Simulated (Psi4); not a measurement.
Run report: CH5As (charge +1), single-point calculation

CH5As, charge +1, multiplicity 2, computed with B2PLYP/aug-cc-pVDZ, UKS (Psi4 1.11).

The geometry is that of the parent species in another charge or spin state. The geometry comes from this level: GFN2-xTB.

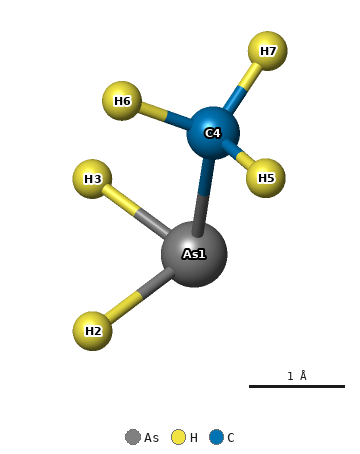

Figure 1. The structure as given in the input (ball-and-stick view, seen at an oblique angle; atoms are numbered from 1 in the order of the input). Bond lengths as drawn: As–C 1.97 Å, As–H 1.50 Å and C–H 1.09 Å.

### Input (calc.in)
```
memory 1.6 GB

molecule geom {
  1 2
  As     0.88836025     1.49244900     1.71139267
  H      3.20293460     1.59910514     0.07218754
  H     -0.25550987     3.57160127     0.15304892
  C     -0.72208325    -1.25868988    -0.22603014
  H      0.20225739    -3.04380077     0.22175936
  H     -0.61463342    -0.94518432    -2.25495349
  H     -2.70134460    -1.41549935     0.32261404
  units bohr
  symmetry c1
}

set reference uks
set puream true
set e_convergence 1e-09
set d_convergence 1e-08
set scf_type pk
set dft_radial_points 99
set dft_spherical_points 590
set num_frozen_docc 10
set maxiter 200

E, wfn = energy('b2plyp/aug-cc-pVDZ', return_wfn=True)
```

Run on 1 thread of Intel Xeon (Sapphire Rapids), 16 GiB of memory available, shared host.

Command:
```bash
psi4 calc.in calc.out -n 1
```

### Output
```
Psi4 1.11 release

   => Loading Basis Set <=

    Name: AUG-CC-PVDZ
    Role: ORBITAL
    Keyword: BASIS

         ---------------------------------------------------------
                                   SCF
                              UKS Reference
                        1 Threads,   1525 MiB Core
         ---------------------------------------------------------

  ==> Geometry <==

    Molecular point group: c1
    Full point group: C1

    Geometry (in Bohr), charge = 1, multiplicity = 2:

       Center              X                  Y                   Z               Mass
    ------------   -----------------  -----------------  -----------------  -----------------
         AS           0.260649087228     0.443340497306     0.362871910674    74.921594570000
         H            2.575223437228     0.549996637306    -1.276333219326     1.007825032230
         H           -0.883221032772     2.522492767306    -1.195471839326     1.007825032230
         C           -1.349794412772    -2.307798382694    -1.574550899326    12.000000000000
         H           -0.425453772772    -4.092909272694    -1.126761399326     1.007825032230
         H           -1.242344582772    -1.994292822694    -3.603474249326     1.007825032230
         H           -3.329055762772    -2.464607852694    -1.025906719326     1.007825032230

  Running in c1 symmetry.

  Rotational constants: A =      2.21747  B =      0.29475  C =      0.29473 [cm^-1]
  Rotational constants: A =  66478.00093  B =   8836.27573  C =   8835.67323 [MHz]
  Nuclear repulsion =  110.166950056579964

  Charge       = 1
  Multiplicity = 2
  Electrons    = 43
  Nalpha       = 22
  Nbeta        = 21

  ==> Algorithm <==

  SCF Algorithm Type is PK.
  DIIS enabled.
  MOM disabled.
  Fractional occupation disabled.
  Guess Type is SAD.
  Energy threshold   = 1.00e-09
  Density threshold  = 1.00e-08
  Integral threshold = 1.00e-12

  ==> Primary Basis <==

  Basis Set: AUG-CC-PVDZ
    Blend: AUG-CC-PVDZ
    Number of shells: 48
    Number of basis functions: 104
    Number of Cartesian functions: 109
    Spherical Harmonics?: true
    Max angular momentum: 2

  ==> DFT Potential <==

   => LibXC <=

    Version 7.1.2

   => Composite Functional: B2PLYP <=

    B2PLYP Double Hybrid Exchange-Correlation Functional

    Deriv               =              1
    GGA                 =           TRUE
    Meta                =          FALSE

    Exchange Hybrid     =           TRUE
    MP2 Hybrid          =           TRUE

   => Exchange Functionals <=

    0.4700     XC_GGA_X_B88

   => Exact (HF) Exchange <=

    0.5300               HF

   => Correlation Functionals <=

    0.7300     XC_GGA_C_LYP

   => MP2 Correlation <=

    0.2700       MP2

   => LibXC Density Thresholds  <==

    XC_GGA_C_LYP:  1.00E-14
    XC_GGA_X_B88:  1.00E-15

   => Molecular Quadrature <=

    Radial Scheme          =       TREUTLER
    Pruning Scheme         =           NONE
    Nuclear Scheme         =       TREUTLER

    Blocking Scheme        =         OCTREE
    BS radius alpha        =              1
    Pruning alpha          =              1
    Radial Points          =             99
    Spherical Points       =            590
    Total Points           =         392431
    Total Blocks           =           2798
    Max Points             =            256
    Max Functions          =            104
    Weights Tolerance      =       1.00E-15

  ==> Integral Setup <==

  Using in-core PK algorithm.
   Calculation information:
      Number of atoms:                   7
      Number of AO shells:              48
      Number of primitives:            153
      Number of atomic orbitals:       109
      Number of basis functions:       104

      Integral cutoff                 1.00e-12
      Number of threads:                 1

  Performing in-core PK
  Using 29817060 doubles for integral storage.
  We computed 692076 shell quartets total.
  Whereas there are 692076 unique shell quartets.

  ==> DiskJK: Disk-Based J/K Matrices <==

    J tasked:                  Yes
    K tasked:                  Yes
    wK tasked:                  No
    Memory [MiB]:              892
    Schwarz Cutoff:          1E-12

  Cached 20.0% of DFT collocation blocks in 0.234 [GiB].

  Minimum eigenvalue in the overlap matrix is 2.7444646563E-04.
  Reciprocal condition number of the overlap matrix is 2.7420061681E-05.
    Using symmetric orthogonalization.

  ==> Pre-Iterations <==

  SCF Guess: Superposition of Atomic Densities via on-the-fly atomic UHF (no occupation information).

   -------------------------
    Irrep   Nso     Nmo
   -------------------------
     A        104     104
   -------------------------
    Total     104     104
   -------------------------

  ==> Iterations <==

                        Total Energy        Delta E     RMS |[F,P]|

   @UKS iter SAD: -2272.72626467592045   -2.27273e+03   0.00000e+00
   @UKS iter   1: -2275.62080481176326   -2.89454e+00   1.02078e-02 ADIIS/DIIS
   @UKS iter   2: -2275.91822100587342   -2.97416e-01   5.36104e-03 ADIIS/DIIS
   @UKS iter   3: -2276.03196788452988   -1.13747e-01   6.25058e-04 ADIIS/DIIS
   @UKS iter   4: -2276.03465988580410   -2.69200e-03   2.29579e-04 ADIIS/DIIS
   @UKS iter   5: -2276.03514821571252   -4.88330e-04   6.96073e-05 DIIS
   @UKS iter   6: -2276.03528260466010   -1.34389e-04   4.18853e-05 DIIS
   @UKS iter   7: -2276.03538463164932   -1.02027e-04   1.97934e-05 DIIS
   @UKS iter   8: -2276.03541431259509   -2.96809e-05   7.34766e-06 DIIS
   @UKS iter   9: -2276.03541708127386   -2.76868e-06   2.45295e-06 DIIS
   @UKS iter  10: -2276.03541728265827   -2.01384e-07   6.50985e-07 DIIS
   @UKS iter  11: -2276.03541729403560   -1.13773e-08   1.99026e-07 DIIS
   @UKS iter  12: -2276.03541729492508   -8.89486e-10   7.11186e-08 DIIS
   @UKS iter  13: -2276.03541729507970   -1.54614e-10   2.50654e-08 DIIS
   @UKS iter  14: -2276.03541729510289   -2.31921e-11   7.19114e-09 DIIS
  Energy and wave function converged.

  ==> Post-Iterations <==

   Electrons on quadrature grid:
      Nalpha   =   21.9999995918 ; deviation = -4.082e-07
      Nbeta    =   20.9999998347 ; deviation = -1.653e-07
      Ntotal   =   42.9999994265 ; deviation = -5.735e-07

   @Spin Contamination Metric:   3.848417891E-03
   @S^2 Expected:                7.500000000E-01
   @S^2 Observed:                7.538484179E-01
   @S   Expected:                5.000000000E-01
   @S   Observed:                5.000000000E-01

    Orbital Energies [Eh]
    ---------------------

    Alpha Occupied:

       1A   -429.013609     2A    -55.201342     3A    -49.307103
       4A    -49.304415     5A    -49.304234     6A    -10.868712
       7A     -7.742862     8A     -5.719683     9A     -5.712094
      10A     -5.711547    11A     -2.151985    12A     -2.151252
      13A     -2.150941    14A     -2.145953    15A     -2.144964
      16A     -1.075971    17A     -0.949622    18A     -0.720866
      19A     -0.717641    20A     -0.652295    21A     -0.644392
      22A     -0.617235

    Alpha Virtual:

      23A     -0.183542    24A     -0.174632    25A     -0.143592
      26A     -0.096788    27A     -0.093624    28A     -0.091743
      29A     -0.062295    30A     -0.056103    31A     -0.054943
      32A     -0.051818    33A     -0.041392    34A     -0.023133
      35A     -0.011795    36A     -0.005177    37A     -0.001589
      38A      0.016407    39A      0.023375    40A      0.025010
      41A      0.049024    42A      0.063446    43A      0.084673
      44A      0.142084    45A      0.150283    46A      0.171380
      47A      0.177548    48A      0.193876    49A      0.208311
      50A      0.212899    51A      0.221940    52A      0.242584
      53A      0.244208    54A      0.258963    55A      0.287944
      56A      0.301212    57A      0.308766    58A      0.314844
      59A      0.337345    60A      0.342526    61A      0.378692
      62A      0.382355    63A      0.410071    64A      0.443235
      65A      0.463232    66A      0.479680    67A      0.516577
      68A      0.542466    69A      0.549536    70A      0.620998
      71A      0.648429    72A      0.682677    73A      0.686283
      74A      0.695753    75A      0.699117    76A      0.791685
      77A      0.793645    78A      0.818992    79A      0.976472
      80A      0.978642    81A      1.042819    82A      1.107652
      83A      1.128789    84A      1.402606    85A      1.403949
      86A      1.424039    87A      1.506940    88A      1.529911
      89A      1.535715    90A      1.598259    91A      1.668927
      92A      1.708260    93A      1.719775    94A      1.767062
      95A      1.811169    96A      1.841758    97A      1.878816
      98A      1.890869    99A      2.046689   100A      2.139318
     101A      2.152838   102A      2.431920   103A      2.510539
     104A      2.540209

    Beta Occupied:

       1A   -429.011404     2A    -55.199785     3A    -49.303613
       4A    -49.303523     5A    -49.302575     6A    -10.866209
       7A     -7.738093     8A     -5.710355     9A     -5.710243
      10A     -5.708852    11A     -2.147037    12A     -2.146714
      13A     -2.145376    14A     -2.144589    15A     -2.143580
      16A     -1.055610    17A     -0.916471    18A     -0.711466
      19A     -0.700748    20A     -0.641811    21A     -0.629234

    Beta Virtual:

      22A     -0.389390    23A     -0.164963    24A     -0.152302
      25A     -0.137176    26A     -0.093276    27A     -0.092643
      28A     -0.087406    29A     -0.057602    30A     -0.055557
      31A     -0.051696    32A     -0.045626    33A     -0.040339
      34A     -0.020629    35A     -0.004306    36A     -0.000420
      37A      0.009423    38A      0.019557    39A      0.026589
      40A      0.030035    41A      0.052407    42A      0.068664
      43A      0.094580    44A      0.147082    45A      0.153764
      46A      0.173543    47A      0.181270    48A      0.199129
      49A      0.213812    50A      0.218729    51A      0.223374
      52A      0.244955    53A      0.247503    54A      0.262107
      55A      0.292513    56A      0.302518    57A      0.311263
      58A      0.319315    59A      0.341319    60A      0.346352
      61A      0.382445    62A      0.388102    63A      0.415617
      64A      0.447691    65A      0.466970    66A      0.481246
      67A      0.538215    68A      0.548380    69A      0.562175
      70A      0.625849    71A      0.654933    72A      0.693113
      73A      0.694325    74A      0.701222    75A      0.713086
      76A      0.796382    77A      0.803826    78A      0.834412
      79A      0.983400    80A      0.985646    81A      1.050554
      82A      1.115172    83A      1.131622    84A      1.408572
      85A      1.410917    86A      1.430186    87A      1.513727
      88A      1.532179    89A      1.544202    90A      1.606900
      91A      1.674198    92A      1.714021    93A      1.724984
      94A      1.773692    95A      1.814868    96A      1.848103
      97A      1.884265    98A      1.898805    99A      2.050158
     100A      2.143442   101A      2.155533   102A      2.435198
     103A      2.515707   104A      2.541455

    Final Occupation by Irrep:
              A
    DOCC [    21 ]
    SOCC [     1 ]
    NA   [    22 ]
    NB   [    21 ]

  @UKS Final Energy: -2276.03541729510289

   => Energetics <=

    Nuclear Repulsion Energy =            110.1669500565799638
    One-Electron Energy =               -3374.9402534070131878
    Two-Electron Energy =                1031.5583165247162469
    DFT Exchange-Correlation Energy =     -42.8204304693857125
    Empirical Dispersion Energy =           0.0000000000000000
    VV10 Nonlocal Energy =                  0.0000000000000000
    Total Energy =                      -2276.0354172951028886

  UHF NO Occupations:
  HONO-2 :   20  A 1.9997175
  HONO-1 :   21  A 1.9986080
  HONO-0 :   22  A 1.0000000
  LUNO+0 :   23  A 0.0013920
  LUNO+1 :   24  A 0.0002825
  LUNO+2 :   25  A 0.0001159
  LUNO+3 :   26  A 0.0000733

Computation Completed

Properties will be evaluated at   0.000000,   0.000000,   0.000000 [a0]

Properties computed using the SCF density matrix

 Multipole Moments:

 ------------------------------------------------------------------------------------
     Multipole            Electronic (a.u.)      Nuclear  (a.u.)        Total (a.u.)
 ------------------------------------------------------------------------------------

 L = 1.  Multiply by 2.5417464519 to convert [e a0] to [Debye]
 Dipole X            :          2.6686965           -2.8021983           -0.1335018
 Dipole Y            :          4.4735209           -4.6958744           -0.2223535
 Dipole Z            :          5.4029482           -5.7004798           -0.2975315
 Magnitude           :                                                    0.3947010

 ------------------------------------------------------------------------------------

	total time  =         42 seconds =       0.70 minutes

   => Loading Basis Set <=

    Name: (AUG-CC-PVDZ AUX)
    Role: RIFIT
    Keyword: DF_BASIS_MP2

	 --------------------------------------------------------
	                          DF-MP2
	      2nd-Order Density-Fitted Moller-Plesset Theory
	              UMP2 Wavefunction,   1 Threads

	 --------------------------------------------------------

	 --------------------------------------------------------
	                 NBF =   104, NAUX =   317
	 --------------------------------------------------------
	   CLASS    FOCC     OCC    AOCC    AVIR     VIR    FVIR
	   ALPHA      10      22      12      82      82       0
	    BETA      10      21      11      83      83       0
	 --------------------------------------------------------

	-----------------------------------------------------------
	 ==================> DF-MP2 Energies <====================
	-----------------------------------------------------------
	 Reference Energy          =   -2276.0354172951028886 [Eh]
	 Singles Energy            =      -0.0000000000000000 [Eh]
	 Same-Spin Energy          =      -0.0747885048887261 [Eh]
	 Opposite-Spin Energy      =      -0.2646512922531067 [Eh]
	 Correlation Energy        =      -0.3394397971418329 [Eh]
	 Total Energy              =   -2276.3748570922448380 [Eh]
	-----------------------------------------------------------
	 ================> DF-SCS-MP2 Energies <==================
	-----------------------------------------------------------
	 SCS Same-Spin Scale       =       0.3333333333333333 [-]
	 SCS Opposite-Spin Scale   =       1.2000000000000000 [-]
	 SCS Same-Spin Energy      =      -0.0249295016295754 [Eh]
	 SCS Opposite-Spin Energy  =      -0.3175815507037281 [Eh]
	 SCS Correlation Energy    =      -0.3425110523333034 [Eh]
	 SCS Total Energy          =   -2276.3779283474364092 [Eh]
	-----------------------------------------------------------

    B2PLYP Energy Summary
    ---------------------
    DFT Reference Energy                  = -2276.0354172951028886
    Scaled MP2 Correlation                =    -0.0916487452282949
    @Final double-hybrid DFT total energy = -2276.1270660403311012

	total time  =          1 seconds =       0.02 minutes

    Psi4 run time: 0:00:42.87
```

### Results in brief

- outcome: converged
- total energy: −2276.127066 hartree
- SCF energy: −2276.035417 hartree
- basis functions: 104
- ⟨S²⟩: 0.754
- wall time: 44 s
- peak memory: 0.88 GiB
